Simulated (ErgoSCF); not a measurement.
# One shape, several levels: AlH2O (SMILES [OH][AlH])

Aim: a comparison of 4 runs (UHF/Ahlrichs VDZ, UBLYP/pcseg-0, UB3LYP/6-31+G, UCAM-B3LYP/6-31G**) of AlH2O. 

The calculation is run with ErgoSCF 3.8.

8 further runs of the same task are left out: 1 that didn't finish, 7 set aside as unsound or not needed.

## Step 1: The system as given

The species is AlH2O (4 atoms), meant as a doublet with charge 0. As SMILES, `[OH][AlH]`. The shape comes from GFN2-xTB, which is rough for such elements, and wasn't checked as a minimum.

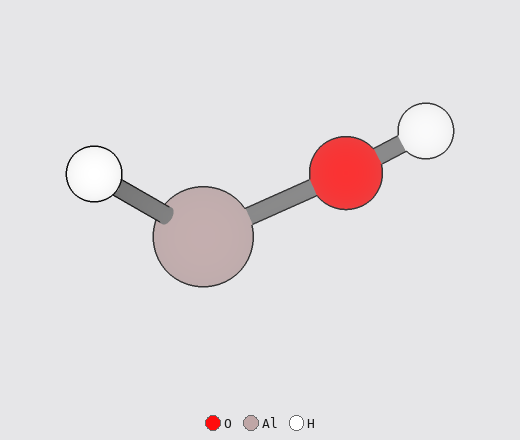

Viewed from a chosen angle; oxygen red, aluminium light grey, hydrogen white.

## Step 2: A single-point energy at UHF/Ahlrichs VDZ (run 1)

Contents of input.xyz:

```xyz
4
AlH2O
O      0.228190    -0.699360     0.460150
Al     0.213420     0.901150     0.074930
H      0.188420    -1.634770     0.621700
H     -0.630030     1.432980    -1.156780
```

Contents of ergo.in:

```
set_nthreads(1)
molecule "input.xyz"
scf.max_number_of_iterations = 150
tmpdir = "."
scf.output_mulliken_pop = 1
spin_polarization = 1
basis = "Ahlrichs-VDZ"
run "HF"
```

Run with:

```bash
$ ergo ergo.in
```

The log of the run:

```text
[...]
INSC SCF_general constructor, number of basis functions: 26
[...]
INSC Energy   1 =       -202.41128152864
[...]
INDE PURIFICATION CONVERGED after 36 iterations
[...]
INDE PURIFICATION CONVERGED after 30 iterations
[...]
INDE PURIFICATION CONVERGED after 26 iterations
[...]
INDE E(LUMO) - E(HOMO) <=          0.58521356020 =         15.92447229918 eV
[...]
INSC Energy  14 =       -317.77080427991  ( diff     -0.000000000014609 )
[...]
RESC CONVERGED after  14 iterations.
RESC FINAL ENERGY:       -317.77080427991
RESC FINAL <S2> =          0.75599201072
[...]
INSC SCF: dipole_moment_x [atomic units] =       0.11648230
INSC SCF: dipole_moment_y [atomic units] =      -0.28302408
INSC SCF: dipole_moment_z [atomic units] =       0.21811859
[...]
```

Run time: 9.7 s. Hardware: 1 thread of Intel Xeon at 2.50GHz (Skylake/Cascade Lake), shared host; peak memory 0.26 GiB.

## Step 3: A single-point energy at UBLYP/pcseg-0 (run 2)

Contents of run.inp:

```
# AlH2O, BLYP
set_nthreads(1)
basis = "pcseg-0"
scf.max_number_of_iterations = 100
scf.use_diagonalization = 1
tmpdir = "."
scf.output_mulliken_pop = 1
XC.type = "Turbo"
spin_polarization = 1
molecule_inline Angstrom
O      0.228190    -0.699360     0.460150
Al     0.213420     0.901150     0.074930
H      0.188420    -1.634770     0.621700
H     -0.630030     1.432980    -1.156780
EOF
run "BLYP"
```

The basis set pcseg-0 is read from a file made from the Basis Set Exchange's data (not shown).

Run with:

```bash
$ ergo run.inp
```

The log of the run:

```text
[...]
INDF Weighted mixed functional:
[...]
INSC Energy   1 =       -210.45270966876
[...]
INDE E_LUMO =         -0.10055272368
[...]
INSC Energy  14 =       -318.34648663471  ( diff     -0.000000000009095 )
[...]
RESC CONVERGED after  14 iterations.
RESC FINAL ENERGY:       -318.34648663471
RESC FINAL <S2> =          0.75161754956
[...]
INSC SCF: dipole_moment_x [atomic units] =       0.04359491
INSC SCF: dipole_moment_y [atomic units] =      -0.67118830
INSC SCF: dipole_moment_z [atomic units] =       0.21088445
[...]
```

Wall time 7 s (1 thread of Intel Xeon at 2.50GHz (Skylake/Cascade Lake), shared host); peak memory 0.27 GiB.

Run 3 isn't shown in full; the table further down has it.

## Step 4: A single-point energy at UCAM-B3LYP/6-31G(d,p) (Cartesian functions) (run 4)

Contents of ergo.in:

```
set_nthreads(1)
molecule_inline Angstrom
O      0.228190    -0.699360     0.460150
Al     0.213420     0.901150     0.074930
H      0.188420    -1.634770     0.621700
H     -0.630030     1.432980    -1.156780
EOF
tmpdir = "."
scf.output_mulliken_pop = 1
XC.type = "Turbo"
scf.use_diagonalization = 1
use_6_d_functions = 1
basis = "6-31Gss"
scf.max_number_of_iterations = 150
spin_polarization = 1
run "Camb3lyp"
```

Run with:

```bash
$ ergo ergo.in
```

The log of the run:

```text
[...]
INMA  use_6_d_functions := 1
[...]
INSC Energy   1 =       -136.99624107993
[...]
INDE E_LUMO =         -0.03353779424
[...]
INSC Energy  19 =       -318.80569411369  ( diff     -0.000000000004661 )
[...]
RESC CONVERGED after  19 iterations.
RESC FINAL ENERGY:       -318.80569411369
RESC FINAL <S2> =          0.75345978081
[...]
INSC SCF: dipole_moment_x [atomic units] =       0.00627858
INSC SCF: dipole_moment_y [atomic units] =      -0.47438077
INSC SCF: dipole_moment_z [atomic units] =       0.11677752
[...]
```

Run time: 31 s. Hardware: 1 thread of Intel Xeon at 2.50GHz (Skylake/Cascade Lake), shared host; peak memory 0.26 GiB.

## Step 5: All runs side by side

| run | level | solver | iteration cap | energy (Eh) | dipole moment (D) | ⟨S²⟩ | wall time |
| --- | --- | --- | --- | --- | --- | --- | --- |
| 1 | UHF/Ahlrichs VDZ | purification | 150 | -317.770804 | 0.96 | 0.756 | 9.7 s |
| 2 | UBLYP/pcseg-0 | diagonalisation | 100 | -318.346487 | 1.79 | 0.752 | 7 s |
| 3 | UB3LYP/6-31+G | purification | 150 | -318.826603 | 0.79 | 0.753 | 23 s |
| 4 | UCAM-B3LYP/6-31G** (Cartesian functions) | diagonalisation | 150 | -318.805694 | 1.24 | 0.753 | 31 s |

## Step 6: Results

| quantity | value |
| --- | --- |
| run 4: total energy | -318.80569 Eh |
| run 4: dipole moment | 1.24 D |
| run 4: ⟨S²⟩ | 0.753 |

The dipole moment (its size) runs from 0.79 D (UB3LYP/6-31+G) to 1.79 D (UBLYP/pcseg-0). The two ends differ in method and basis. Totals of different functionals can't be ranked against each other. All runs together took 70 s, the longest 31 s.
